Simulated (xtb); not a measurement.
## Run report: CH₄Cl₂Si₂, frequency calculation (part 1 of 2)

- system: CH₄Cl₂Si₂
- method: GFN2-xTB (xtb 6.7.1)

The geometry was optimised with GFN2-xTB.

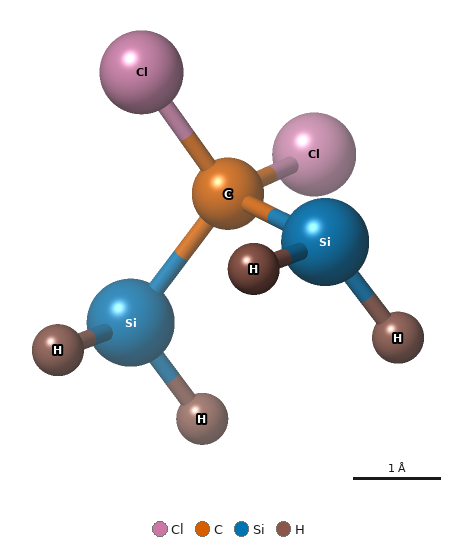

The structure (ball-and-stick view, seen at an oblique angle). Bond lengths as drawn: C–Cl 1.79 Å, C–Si 1.91 Å and H–Si 1.46 Å.

Input (mol.coord)
```
$coord
      4.222763100827     -0.985870119217      1.415178100210  cl
      1.340458329242     -0.930879088991     -0.361958141911  c
      1.595382383454     -3.056159575051     -2.986617653665  cl
      0.660591561385      2.423724932923     -1.534344229629  si
     -1.442786998891     -1.880428672093      1.745766788452  si
      0.561853371374      4.138897055417      0.618393977023  h
     -1.632647782632      2.408455945836     -3.059712260165  h
     -3.750407158716     -1.923590016779      0.242773115231  h
     -1.555263497828     -0.194150462044      3.920558098977  h
$end
```

File input.inp
```
$symmetry
   desy=0.05
$end
```

Launch command:
```bash
xtb mol.coord --gfn 2 --input input.inp --hess --parallel 1 > xtb.out 2> xtb.err
```

What the program printed
```
* xtb version 6.7.1
   ID    Z sym.   atoms
    1   17 cl     1, 3
    2    6 c      2
    3   14 si     4, 5
    4    1 h      6-9

           -------------------------------------------------
          |                Calculation Setup                |
           -------------------------------------------------

          program call               : xtb mol.coord --gfn 2 --input input.inp --hess --parallel 1
          coordinate file            : mol.coord
          omp threads                :                     1

           -------------------------------------------------
          |                 G F N 2 - x T B                 |
           -------------------------------------------------

      * Hamiltonian:
        H0-scaling (s, p, d)           1.850000    2.230000    2.230000
        zeta-weighting                 0.500000
      * Dispersion:
        s8                             2.700000
        a1                             0.520000
        a2                             5.000000
        s9                             5.000000
      * Repulsion:
        kExp                           1.500000    1.000000
        rExp                           1.000000
      * Coulomb:
        alpha                          2.000000
        third order                    shell-resolved
        anisotropic                    true
        a3                             3.000000
        a5                             4.000000
        cn-shift                       1.200000
        cn-exp                         4.000000
        max-rad                        5.000000

          ...................................................
          :                      SETUP                      :
          :.................................................:
          :  # basis functions                  48          :
          :  # atomic orbitals                  44          :
          :  # shells                           18          :
          :  # electrons                        30          :
          :  max. iterations                   250          :
          :  Hamiltonian                  GFN2-xTB          :
          :  restarted?                      false          :
          :  GBSA solvation                  false          :
          :  PC potential                    false          :
          :  electronic temp.          300.0000000     K    :
          :  accuracy                    1.0000000          :
          :  -> integral cutoff          0.2500000E+02      :
          :  -> integral neglect         0.1000000E-07      :
          :  -> SCF convergence          0.1000000E-05 Eh   :
          :  -> wf. convergence          0.1000000E-03 e    :
          :  Broyden damping             0.4000000          :
          :  net charge                          0          :
          :  unpaired electrons                  0          :
          ...................................................

 iter      E             dE          RMSdq      gap      omega  full diag
   1    -16.6361779 -0.166362E+02  0.642E+00    0.62       0.0  T
   2    -16.6836749 -0.474970E-01  0.480E+00    0.57       1.0  T
   3    -16.6805404  0.313451E-02  0.218E+00    0.61       1.0  T
   4    -16.6551442  0.253963E-01  0.392E+00    0.60       1.0  T
   5    -16.6715843 -0.164401E-01  0.280E+00    0.59       1.0  T
   6    -16.6913571 -0.197729E-01  0.494E-01    0.59       1.0  T
   7    -16.6915082 -0.151088E-03  0.120E-01    0.59       1.0  T
   8    -16.6915256 -0.173298E-04  0.677E-02    0.59       1.0  T
   9    -16.6915340 -0.847808E-05  0.368E-02    0.59       1.0  T
  10    -16.6915384 -0.432401E-05  0.219E-02    0.59       1.5  T
  11    -16.6915390 -0.637861E-06  0.157E-02    0.59       2.1  T
  12    -16.6915394 -0.411522E-06  0.190E-03    0.59      17.5  T
  13    -16.6915394 -0.363931E-08  0.727E-04    0.59      45.8  T
  14    -16.6915394 -0.407805E-09  0.216E-04    0.59     154.2  T

   *** convergence criteria satisfied after 14 iterations ***

         #    Occupation            Energy/Eh            Energy/eV
      -------------------------------------------------------------
         1        2.0000           -1.0596161             -28.8336
       ...           ...                  ...                  ...
         9        2.0000           -0.4473233             -12.1723
        10        2.0000           -0.4449946             -12.1089
        11        2.0000           -0.4295330             -11.6882
        12        2.0000           -0.4184063             -11.3854
        13        2.0000           -0.4168041             -11.3418
        14        2.0000           -0.3856417             -10.4938
        15        2.0000           -0.3155122              -8.5855 (HOMO)
        16        0.0000           -0.2937567              -7.9935 (LUMO)
        17                         -0.2193692              -5.9693
        18                         -0.1817665              -4.9461
        19                         -0.1794169              -4.8822
        20                         -0.1792905              -4.8787
       ...                                ...                  ...
        44                          0.7392981              20.1173
      -------------------------------------------------------------
                  HL-Gap            0.0217554 Eh            0.5920 eV
             Fermi-level           -0.3046345 Eh           -8.2895 eV

 SCC (total)                   0 d,  0 h,  0 min,  0.022 sec
 SCC setup                      ...        0 min,  0.000 sec (  0.691%)
 Dispersion                     ...        0 min,  0.000 sec (  0.279%)
 classical contributions        ...        0 min,  0.000 sec (  0.114%)
 integral evaluation            ...        0 min,  0.004 sec ( 16.832%)
 iterations                     ...        0 min,  0.011 sec ( 51.390%)
 molecular gradient             ...        0 min,  0.007 sec ( 29.260%)
 printout                       ...        0 min,  0.000 sec (  1.350%)

         :::::::::::::::::::::::::::::::::::::::::::::::::::::
         ::                     SUMMARY                     ::
         :::::::::::::::::::::::::::::::::::::::::::::::::::::
         :: total energy             -16.624182238500 Eh    ::
         :: gradient norm              0.000069055368 Eh/a0 ::
         :: HOMO-LUMO gap              0.591995746207 eV    ::
         ::.................................................::
         :: SCC energy               -16.691528395015 Eh    ::
         :: -> isotropic ES            0.022804911820 Eh    ::
         :: -> anisotropic ES         -0.003183931738 Eh    ::
         :: -> anisotropic XC          0.001354599652 Eh    ::
         :: -> dispersion             -0.010113073114 Eh    ::
         :: repulsion energy           0.067346156515 Eh    ::
         :: add. restraining           0.000000000000 Eh    ::
         :: total charge              -0.000000000000 e     ::
         :::::::::::::::::::::::::::::::::::::::::::::::::::::

           -------------------------------------------------
          |                Numerical Hessian                |
           -------------------------------------------------
step length          :   0.00500
SCC accuracy         :   0.30000
Hessian scale factor :   1.00000
frozen atoms in %    :   0.00000    0
RMS gradient         :   0.00007
estimated CPU  time      0.02 min

writing file <hessian>.

 projected vibrational frequencies (cm⁻¹)
eigval :       -0.00    -0.00    -0.00     0.00     0.00     0.00
eigval :      118.52   134.41   137.59   217.45   227.67   239.12
eigval :      244.33   292.53   424.48   487.45   499.48   537.71
eigval :      664.90   673.00   741.07   770.69   813.69  2296.34
eigval :     2297.53  2299.60  2319.71
           -------------------------------------------------
          |                Property Printout                |
           -------------------------------------------------

    * Orbital Energies and Occupations

         #    Occupation            Energy/Eh            Energy/eV
      -------------------------------------------------------------
         1        2.0000           -1.0596163             -28.8336
       ...           ...                  ...                  ...
         3        2.0000           -0.7420105             -20.1911
         4        2.0000           -0.6976923             -18.9852
         5        2.0000           -0.5645611             -15.3625
         6        2.0000           -0.5099418             -13.8762
         7        2.0000           -0.4746165             -12.9150
         8        2.0000           -0.4735168             -12.8850
         9        2.0000           -0.4473234             -12.1723
        10        2.0000           -0.4449946             -12.1089
        11        2.0000           -0.4295331             -11.6882
        12        2.0000           -0.4184063             -11.3854
        13        2.0000           -0.4168042             -11.3418
        14        2.0000           -0.3856416             -10.4938
        15        2.0000           -0.3155117              -8.5855 (HOMO)
        16        0.0000           -0.2937563              -7.9935 (LUMO)
        17                         -0.2193688              -5.9693
        18                         -0.1817664              -4.9461
        19                         -0.1794168              -4.8822
        20                         -0.1792904              -4.8787
        21                         -0.1785859              -4.8596
        22                         -0.1509749              -4.1082
        23                         -0.1497495              -4.0749
        24                         -0.1199151              -3.2631
        25                         -0.0852040              -2.3185
        26                         -0.0803986              -2.1878
       ...                                ...                  ...
        44                          0.7392981              20.1173
      -------------------------------------------------------------
                  HL-Gap            0.0217555 Eh            0.5920 eV
             Fermi-level           -0.3046340 Eh           -8.2895 eV
```

Timing: the xtb run behind this (9 atoms in its input) took 1.2 s on one thread of Intel Xeon at 2.7 GHz. The host was shared with other jobs.
